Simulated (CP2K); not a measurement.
# CH3F2Si (SMILES C[Si](F)F) at PM6

What is the energy change on altering one bond length of CH3F2Si at PM6? 

The calculation is run with CP2K 2026.2.

1 further run of the same task is left out (set aside as unsound or not needed).

## (1) The system as given

The species is CH3F2Si (7 atoms), meant as a doublet with charge 0. As SMILES, `C[Si](F)F`. Geometry: relaxed at PBE0-D4/def2-TZVP.

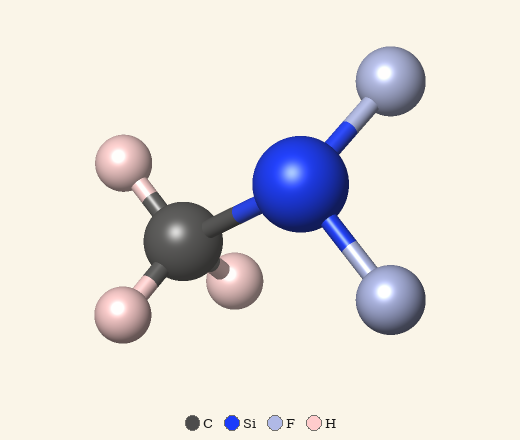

The structure, seen from a chosen angle (carbon dark grey, silicon blue, fluorine light blue, hydrogen pink).

## (2) The energy at PM6

Contents of gas.inp:

```
&global
    project gas
    run_type ENERGY
    print_level MEDIUM
&end global

&force_eval
    method QS
    &dft
        charge 0
        multiplicity 2
        unrestricted_kohn_sham T
        &qs
            method PM6
            eps_default 1.0E-10
            &se
                &coulomb
                    cutoff [angstrom] 50
                    rc_range [angstrom] 0
                &end coulomb
                &exchange
                    cutoff [angstrom] 50
                    rc_range [angstrom] 0
                &end exchange
            &end se
        &end qs
        &poisson
            periodic NONE
            poisson_solver ANALYTIC
        &end poisson
        &scf
            scf_guess ATOMIC
            eps_scf 1.0E-06
            max_scf 150
            &diagonalization
                algorithm STANDARD
            &end diagonalization
            &mixing
                method DIRECT_P_MIXING
                alpha 0.4
            &end mixing
        &end scf
        &print
            &moments
                periodic F
                reference COM
                max_moment 1
            &end moments
            &mo ON
                energies T
                occupation_numbers T
                ndigits 6
                &each
                    qs_scf 0
                &end each
                add_last NUMERIC
            &end mo
            &hirshfeld OFF
            &end hirshfeld
        &end print
    &end dft
    &subsys
        &cell
            abc [angstrom] 14.3 15.7 14.8
            periodic NONE
        &end cell
        &coord
            C     -0.274200     0.729000    -0.218000
            Si     0.785100    -0.790400    -0.045500
            F      1.077400    -1.037600     1.505800
            F     -0.050900    -2.056800    -0.546000
            H     -0.539200     0.893800    -1.263500
            H      0.252700     1.607700     0.157300
            H     -1.189800     0.586300     0.364200
        &end coord
        &topology
            &center_coordinates
            &end center_coordinates
        &end topology
    &end subsys
&end force_eval
```

Started as:

```sh
$ OMP_NUM_THREADS=1 cp2k.psmp -i gas.inp -o gas.out
```

The log of the run:

```text
CP2K| version string:                                       CP2K version 2026.2
[...]
 GLOBAL| Method name                                                        CP2K
[...]
 GLOBAL| Run type                                                         ENERGY
[...]
                             - Atoms:                                          7
[...]
                             - Spherical basis functions:                     24
[...]
 Number of electrons:                                                         13
[...]
     1 P_Mix/Diag. 0.40E+00    0.0     0.46982637       -38.8818206937 -3.89E+01
[...]
    19 DIIS/Diag.  0.27E-06    0.0     0.00000091       -43.4004857803 -1.80E-11
  *** SCF run converged in    19 steps ***
  Core-core repulsion energy [eV]:                           1324.37523759864939
  Core Hamiltonian energy [eV]:                             -1984.77180709804520
  Two-electron integral energy [eV]:                        -1041.18141725918372
  Electronic energy [eV]:                                   -2505.36251572763695
  Total energy [eV]:                                        -1180.98727812898755
  Atomic reference energy [eV]:                              1174.21298044102718
  Heat of formation [kcal/mol]:                              -156.21902823793874
[...]
 SE_DIPOLE| Moment [Debye]          0.02608220      -2.34137571       1.14825286
 SE_DIPOLE| Derivative [a.u.]       0.00000000       0.00000000       0.00000000
 ENERGY| Total FORCE_EVAL ( QS ) energy [hartree]            -43.400485780308493
[...]
```

It took 1.7 s on 1 thread of Intel Xeon at 2.50GHz (Skylake/Cascade Lake), shared host; peak memory 0.25 GiB.

## (3) The distorted shape

Contents of gas.inp:

```
&global
  project gas
  run_type ENERGY
  print_level MEDIUM
&end global
&force_eval
  method QUICKSTEP
  &dft
    charge 0
    multiplicity 2
    spin_polarized T
    &qs
      method PM6
      eps_default 1.0E-10
      &se
        &coulomb
          cutoff [angstrom] 50
          rc_range [angstrom] 0
        &end coulomb
        &exchange
          cutoff [angstrom] 50
          rc_range [angstrom] 0
        &end exchange
      &end se
    &end qs
    &poisson
      periodic NONE
      poisson_solver ANALYTIC
    &end poisson
    &scf
      scf_guess ATOMIC
      eps_scf 1.0E-06
      max_scf 150
      &diagonalization
        algorithm STANDARD
      &end diagonalization
      &mixing
        method DIRECT_P_MIXING
        alpha 0.4
      &end mixing
    &end scf
    &print
      &moments
        periodic F
        reference COM
        max_moment 1
      &end moments
      &mo ON
        energies T
        occupation_numbers T
        ndigits 6
        &each
          qs_scf 0
        &end each
        add_last NUMERIC
      &end mo
      &hirshfeld OFF
      &end hirshfeld
    &end print
  &end dft
  &subsys
    &cell
      abc [angstrom] 14.4 15.9 14.8
      periodic NONE
    &end cell
    &coord
      C     -0.433116     0.956941    -0.243878
      Si     0.785100    -0.790400    -0.045500
      F      1.077400    -1.037600     1.505800
      F     -0.050900    -2.056800    -0.546000
      H     -0.698116     1.121741    -1.289378
      H      0.093784     1.835641     0.131422
      H     -1.348716     0.814241     0.338322
    &end coord
    &topology
      &center_coordinates
      &end center_coordinates
    &end topology
  &end subsys
&end force_eval
```

Started as:

```sh
$ OMP_NUM_THREADS=1 cp2k.psmp -i gas.inp -o gas.out
```

The log of the run:

```text
CP2K| version string:                                       CP2K version 2026.2
[...]
 GLOBAL| Method name                                                        CP2K
[...]
 GLOBAL| Run type                                                         ENERGY
[...]
                             - Atoms:                                          7
[...]
                             - Spherical basis functions:                     24
[...]
 Number of electrons:                                                         13
[...]
     1 P_Mix/Diag. 0.40E+00    0.0     0.48199722       -38.9646641580 -3.90E+01
[...]
    19 DIIS/Diag.  0.76E-07    0.0     0.00000019       -43.3760622627 -3.91E-12
  *** SCF run converged in    19 steps ***
  Core-core repulsion energy [eV]:                           1283.10981427614752
  Core Hamiltonian energy [eV]:                             -1980.77883562034935
  Two-electron integral energy [eV]:                         -965.30731814320256
  Electronic energy [eV]:                                   -2463.43249469195052
  Total energy [eV]:                                        -1180.32268041580301
  Atomic reference energy [eV]:                              1174.21298044102718
  Heat of formation [kcal/mol]:                              -140.89303966979966
[...]
 SE_DIPOLE| Moment [Debye]         -0.42030624      -1.93895983       1.19384900
 SE_DIPOLE| Derivative [a.u.]       0.00000000       0.00000000       0.00000000
 ENERGY| Total FORCE_EVAL ( QS ) energy [hartree]            -43.376062262684840
[...]
```

It took 1.7 s on 1 thread of Intel Xeon at 2.50GHz (Skylake/Cascade Lake), shared host; peak memory 0.25 GiB.

## (4) Outcome

At PM6:

```
                                                          quantity            value
                                         first shape: total energy     -43.40049 Eh
                                        first shape: dipole moment           2.61 D
                   first shape: HOMO energy (highest over α and β)         -7.50 eV
                                    first shape: heat of formation  -156.2 kcal/mol
                                     distorted shape: total energy     -43.37606 Eh
                                    distorted shape: dipole moment           2.32 D
               distorted shape: HOMO energy (highest over α and β)         -7.79 eV
                                distorted shape: heat of formation  -140.9 kcal/mol
energy change with the C1–Si2 bond stretched from 1.860 to 2.139 Å         0.665 eV
```

With the C1–Si2 bond stretched from 1.860 to 2.139 Å the energy rises by 0.66 eV (64.1 kJ/mol). The first shape isn't relaxed at this level, so the change isn't measured from a minimum.
